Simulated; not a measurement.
**Band-structure calculation of LiBe$_{2}$**

- system: LiBe$_{2}$ (I4/mmm, 3 atoms in the cell)
- method: DFT PBE, scalar-relativistic, plane waves, PAW, no spin polarisation

The structure was made by a generator, so it may or may not be a known phase.

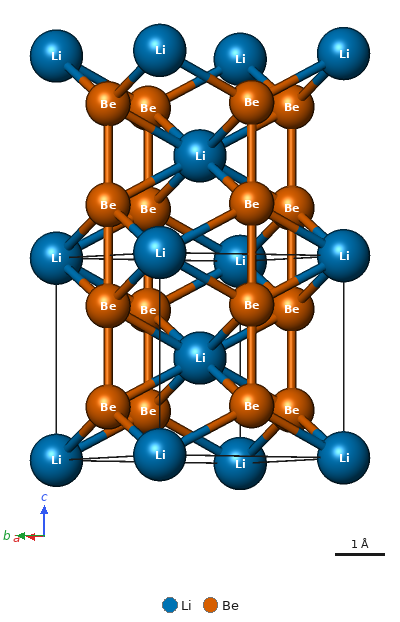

**Figure 1.** The structure as given in the input (ball-and-stick view of the cell 2 times as large as that of the calculation, set on its symmetry axes, repeated 1 × 1 × 2, seen at an oblique angle).

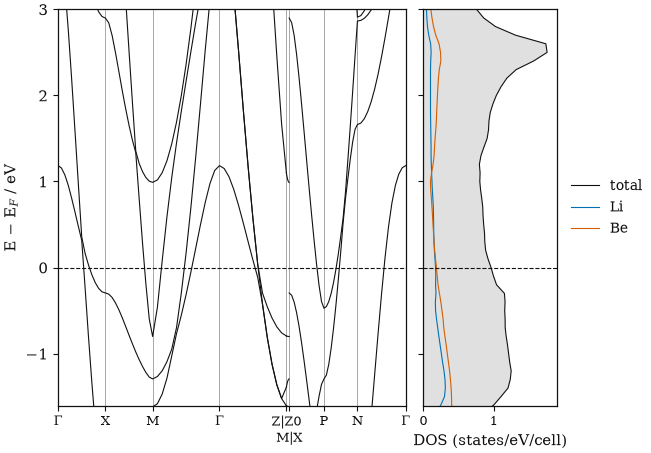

**Figure 2.** Band structure along Γ–X–M–Γ–Z|Z0–M|X–P–N–Γ and density of states (projected on Löwdin-orthogonalised atomic shells), with energies from the Fermi level. Bands cross the Fermi level: a metal at this level of theory.

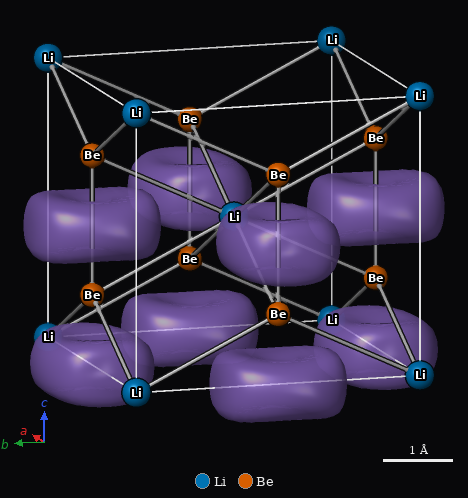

**Figure 3.** Isosurface of the ELF at 0.75 (purple), seen at an oblique angle. Only the valence region is drawn (cores and ρ < 0.01 e/Å³ removed). Sticks mark near contacts. The outline is the cell set on symmetry axes. The ELF exceeds this value in four regions between bonded Be–Be atoms (shared pairs), counted in one cell of 6 atoms. Along the contacts the grid gives the following. Be–Be (2.09 Å): the ELF peaks at about 0.95 between the atoms, which marks localised, shared-pair bonding. Li–Be (2.42 Å): the ELF peaks at about 0.65 between the atoms. Core electrons are frozen (PAW), so the fields are smoothed inside the atomic spheres.

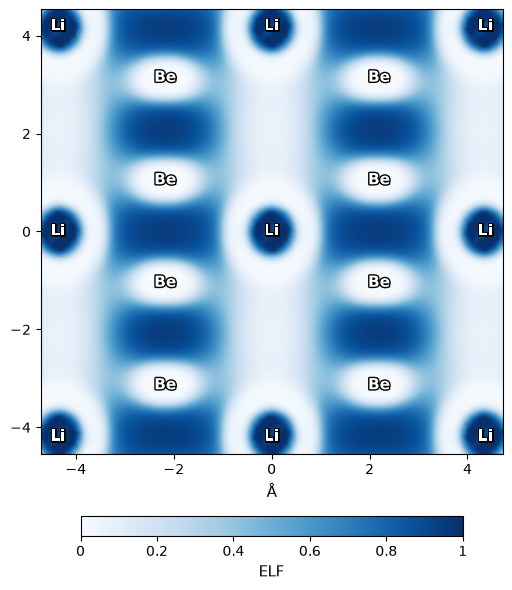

**Figure 4.** Electron localisation function on the (010) plane of the conventional cell. The section cuts through Li and Be sites. Li–Be (2.42 Å): the ELF peaks at about 0.65 between the atoms. The strong features right at Li lie inside the PAW spheres (semicore, d or f shells) and say nothing about bonding.

The input that produced these results follows, with the program's output.

**Input file**
```yaml
crystal:
  lattice:
    - [-2.1833769519, 2.1833769519, 2.0942901435]
    - [2.1833769519, -2.1833769519, 2.0942901435]
    - [2.1833769519, 2.1833769519, -2.0942901435]
  atoms:
    - { symbol: Li, position: [0.0, 0.0, 0.0] }
    - { symbol: Be, position: [0.75, 0.25, 0.5] }
    - { symbol: Be, position: [0.25, 0.75, 0.5] }
basis:
  ecutwfc: 420
kpoints:
  mp_grid: { grid: [16, 16, 16] }
  band_path:
    path:
      - [[0.0, 0.0, 0.0], [0.0, 0.0, 0.5], [-0.5, 0.5, 0.5], [0.0, 0.0, 0.0], [0.48001506, 0.48001506, -0.48001506]]
      - [[-0.48001506, 0.51998494, 0.48001506], [-0.5, 0.5, 0.5]]
      - [[0.0, 0.0, 0.5], [0.25, 0.25, 0.25], [0.0, 0.5, 0.0], [0.0, 0.0, 0.0]]
    npoints: 14
hamiltonian:
  xc: pbe
scf:
  occupations: { method: gaussian, width: 0.1 }
  n_extra_bands: 7
output:
  forces: true
  stress: true
  eigenvalues: true
  populations: true
  dos: { projected: true, de: 0.02, nscf_kmesh: { grid: [20, 20, 20] } }
  bader: true
  write_density: true
  write_potential: true
  elf: true
  volumetric_format: npy
```

Run as:
```bash
dft run input.yaml --threads 1 --pin off --max-ram 2048MiB --backend cpu --events-out ev --progress --plain --runs-dir out
```

**Log**
```
scf.n_extra_bands = 7 over 4 filled bands (N_el = 7.0): the run solves 11 bands
Engine: dft, aarch64-unknown-linux-gnu
Pseudopotentials: kind: paw
Pseudopotential: Li, paw, valence charge 3, recommended cutoff 420 eV (normal), Li.paw
Pseudopotential: Be, paw, valence charge 2, recommended cutoff 420 eV (normal), Be.paw
Functional definition: PBE
  parameter kappa = 0.804
  parameter beta = 0.06672455060314922
  exchange = pbe_x(kappa = kappa, mu = beta*pi^2/3)
  correlation = pbe_c(beta = beta)
Crystal: 3 atoms, lattice volume = 39.935 Å³
Basis set: ecut = 420 eV, 767 PW (Γ), exchange–correlation on 50×50×50 points (8 copies of the dense FFT grid, shifted against one another)
Bands: 11, of which v1, the nominal top of the filled ones, is band 4 counted from 1 (3 counted from 0)
Symmetry: 16 space group operations
Space group: I4/mmm (ITA 139), of the structure as read, at distance tolerance 3.4e-5 Å
k-points: 349 of 4096
Non-local potential: Li, projectors of the file, l = 0: 3, l = 1: 2, l = 2: 1
Non-local potential: Be, projectors of the file, l = 0: 2, l = 1: 2, l = 2: 1
PAW form: soft (Blöchl's): semilocal exchange-correlation on the pseudo side does not see the compensation charge
PAW one-centre angular grid: Li, 110 points (default); XC on 64 Gauss nodes
PAW one-centre angular grid: Be, 110 points (default); XC on 64 Gauss nodes
Initial density: superposition of atomic densities (neutral atoms: chi_scale 0, normalization atom), corrected by the library's trained network
Initial wavefunctions: pseudopotential atomic-orbital guess
Functional: x = pbe(κ = 0.804, μ = 0.2195149727645171), c = pbe(β = 0.06672455060314922)
SCF iter   1: F=—  HF=-387.808485 eV  |F-HF|=—  |Δ(HF+E_count)|=         —  Δρ=2.81e-3  dr2=4.54e-3  ethr=1.77e-3  ⟨swp⟩=5.0  Hψ=25620  notcnv=0  defer=43
preconditioner: auto → none  [metal: Δε(μ)=0.005 eV  Ē_g=9.979 eV  σ=0.100 eV  W_gap=0.03  n_scr=4 (ndim 8)  ℏωp=13.1 eV  f_vac=0.000  D(μ)=1.07/eV (n_scr^D=12)  sad-step TF]
SCF iter   2: F=—  HF=-387.807701 eV  |F-HF|=—  |Δ(HF+E_count)|=   7.84e-4  Δρ=1.64e-3  dr2=1.65e-3  ethr=6.48e-5  ⟨swp⟩=1.0  Hψ=6631  notcnv=0  defer=46
SCF iter   3: F=—  HF=-387.807342 eV  |F-HF|=—  |Δ(HF+E_count)|=   3.59e-4  Δρ=1.58e-4  dr2=7.60e-6  ethr=2.36e-5  ⟨swp⟩=2.2  Hψ=3850  notcnv=0  defer=46
SCF iter   4: F=—  HF=-387.807334 eV  |F-HF|=—  |Δ(HF+E_count)|=   8.15e-6  Δρ=2.04e-5  dr2=2.71e-7  ethr=1.09e-7  ⟨swp⟩=2.0  Hψ=3702  notcnv=0  defer=46
iter 5 did not close the SCF: its close was put off for the readings that it lacked (scf_convergence_deferred on its scf_iter line)
SCF iter   5: F=-387.807334 eV  HF=-387.807334 eV  |F-HF|=2.15e-9  |Δ(HF+E_count)|=   7.96e-9  Δρ=3.64e-6  dr2=8.59e-9  ethr=3.87e-9  ⟨swp⟩=2.0  Hψ=3849  notcnv=0  defer=46
SCF iter   6: F=-387.807334 eV  HF=-387.807334 eV  |F-HF|=3.01e-12  |Δ(HF+E_count)|=   1.03e-9  Δρ=1.22e-7  dr2=5.23e-12  ethr=1.23e-10  ⟨swp⟩=7.1  Hψ=19046  notcnv=0
SCF 1 converged in 6 iterations: F = -387.807334 eV  dr2 = 5.23e-12
  greatest PAW one-centre occupation: 1.000 electrons in one spin orbital (limit 2), on the Li atom at site 0 (counted from 0), in its partial waves of l = 0
NSCF: frozen V_eff on 115 k-points
NSCF: frozen V_eff on 641 k-points
SCF converged after 6 iterations
Free energy (F): -387.807334 eV
Harris-Foulkes:  -387.807334 eV  (|F-HF|=3.01e-12)
Internal energy: -387.802175 eV  (E = F + TS)
E sigma→0 (E₀):  -387.804755 eV
Entropy (-TS):   -0.005158 eV (-1.719 meV/atom)
Fermi energy:    2.762370 eV
--- Per-component energies (eV) ---
  E_band       = -84.496159
  E_kinetic    = 56.508798
  E_local      = -135.690332  (includes V_loc(G=0)·N_el)
  E_nonlocal   = -22.631981
  E_hartree    = 41.813835
  E_xc         = -46.659730
  E_vxc        = -50.703467  (∫ρ·V_xc dr)
  E_paw        = -140.247285  (= ΣΔE_a)
  E_vpaw       = -15.606868  (= ΣTr[D̂ρ^β])
  E_aug_tail   = 0.000007  (compensation charges beyond the density's cutoff)
  E_ewald      = -140.895487
  E_smearing   = -0.005158  (= −TS)
  E_closure    = 0.000000  (closes the sum)
  Σ components = -387.807334   (vs F -387.807334, Δ=0.00e0)
--- Forces (eV/Å), atoms counted from 1 ---
  atom   1  Li    -0.00000000     0.00000000    -0.00000000
  atom   2  Be     0.00000000     0.00000000     0.00000000
  atom   3  Be     0.00000000    -0.00000000     0.00000000
  max |Σ_I F_I| component: 3.47e-18 eV/Å
--- Stress (GPa, compression-positive) ---
        0.004148       0.000000       0.000000
        0.000000       0.004148       0.000000
        0.000000       0.000000      -0.007557
  P = ⅓ Tr σ = 0.0002 GPa (0.002 kbar)
--- Band table (eV; the first three rows and the last of 349) ---
  k-point 0: bands = ["-42.6070", "-3.8197", "3.9461", "6.4971", "6.4971", "8.2458", "8.2458", "11.0308", "11.3375", "11.3375", "11.5455"]
  k-point 1: bands = ["-42.6070", "-3.7749", "3.8628", "6.1263", "6.5655", "8.0133", "8.2329", "11.1486", "11.3749", "11.5051", "11.9419"]
  k-point 2: bands = ["-42.6068", "-3.6408", "3.6463", "5.2511", "6.7540", "7.5215", "8.1977", "10.9484", "11.9833", "12.2002", "12.5386"]
  k-point 348: bands = ["-42.6043", "1.1437", "1.1437", "1.4679", "1.9613", "3.7524", "7.4366", "12.8942", "12.8942", "17.4217", "17.4217"]
--- Löwdin populations: 3 sites ---
  site symbol       q [e]
     0     Li      3.0322
     1     Be      1.3190
     2     Be      1.3190
  spilling = 0.189976 (of n_electrons = 7.000000)
--- Bader charges: 3 sites ---
  site symbol  charge [e]  shift [e] shared [e]
     0     Li      0.8052     0.0018     0.7330
     1     Be      0.2606     0.0736    -0.3665
     2     Be      0.2605     0.0736    -0.3665
  maxima off the nuclei: 2, with 1.3263 electrons
  on the straight line to a nucleus their density falls by 6.4e-4 of itself; PAW files or a low cutoff
  can make one that falls by little (a run on other files and one at a higher cutoff tell): if they did, read the shared
  charge, to which what the maxima have on the atom's side is counted
  estimated error of the sums over rays = 3.9e-4 e
```

**File bader_charges.tsv**
```
# site	symbol	x_ang	y_ang	z_ang	partial_charge_e	electrons	volume_ang3	relative_density_drop	shared_charge_e	partial_wave_shift_e
# quadrature_error_electrons = 3.9e-4
0	Li	0.0000	0.0000	0.0000	0.80520	2.19480	3.57	-	0.73302	0.00183
1	Be	0.0000	2.1834	1.0471	0.26056	3.73944	13.61	-	-0.36651	0.07358
2	Be	2.1834	0.0000	1.0471	0.26053	3.73947	13.61	-	-0.36651	0.07358
-	-	2.1834	0.0000	0.0000	-0.66314	0.66314	4.57	6.37e-4	-	-
-	-	0.0000	2.1834	0.0000	-0.66316	0.66316	4.57	6.37e-4	-	-
```

**File populations.tsv**
```
# site	symbol	l	j	q
# orbitals = lowdin
# n_electrons = 7.000000
# spilling = 0.189976
0	Li	0_1S	-	1.983155
0	Li	0_2S	-	1.049085
1	Be	0_2S	-	1.318963
2	Be	0_2S	-	1.318963
```

**Results in brief**

```json
{"quantity": "outcome", "value": "converged"}
{"quantity": "space group (tolerance 0.01 Å)", "value": "I4/mmm (139)"}
{"quantity": "electrons treated", "value": "7"}
{"quantity": "free energy", "value": "−387.8073 eV"}
{"quantity": "Fermi energy", "value": "2.762 eV"}
{"quantity": "gap on the k-point mesh", "value": "none (metallic)"}
{"quantity": "pressure", "value": "0.00 GPa"}
{"quantity": "largest force (length of the vector)", "value": "under 0.001 eV/Å"}
{"quantity": "hardware", "value": "1 thread of Arm Neoverse N1, 24 GiB of memory available, shared host"}
{"quantity": "wall time", "value": "2.5 min"}
{"quantity": "peak memory", "value": "0.44 GiB"}
```
